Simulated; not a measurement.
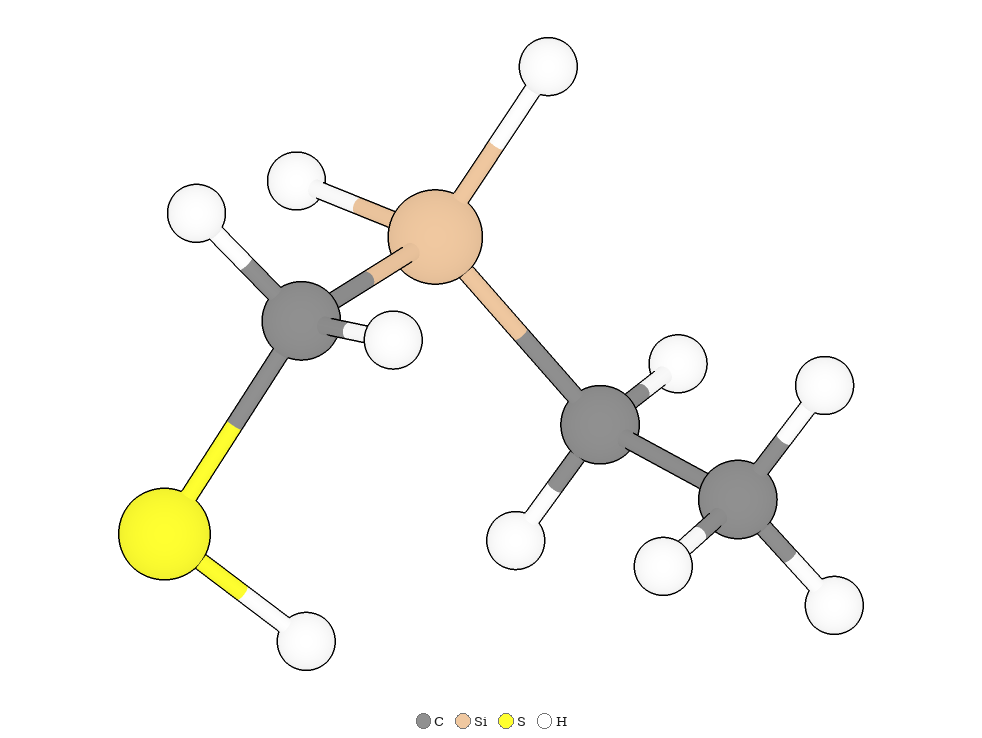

The picture comes from a calculation with the program.

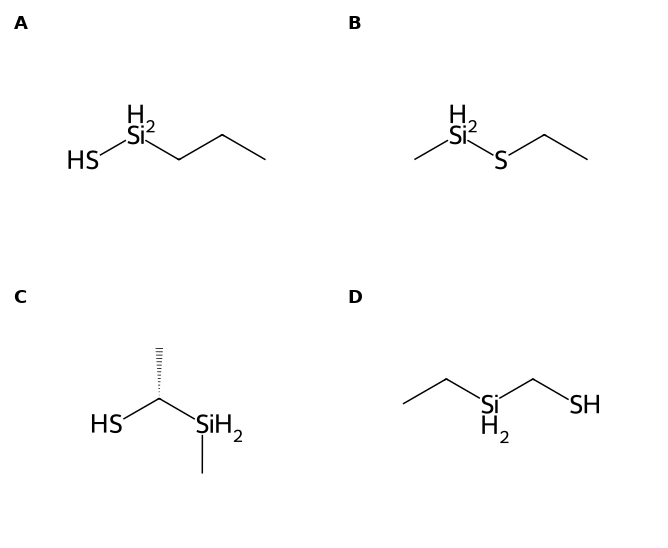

### The first picture shows one of the molecules drawn in the second. Which?

D, `CC[SiH2]CS`.

Time and hardware: 4 timed runs behind this needed 12 to 17 s of wall time each, on one NVIDIA H100 GPU, with 2 threads of AMD EPYC 7R13. Shared hosts and GPUs; development build.
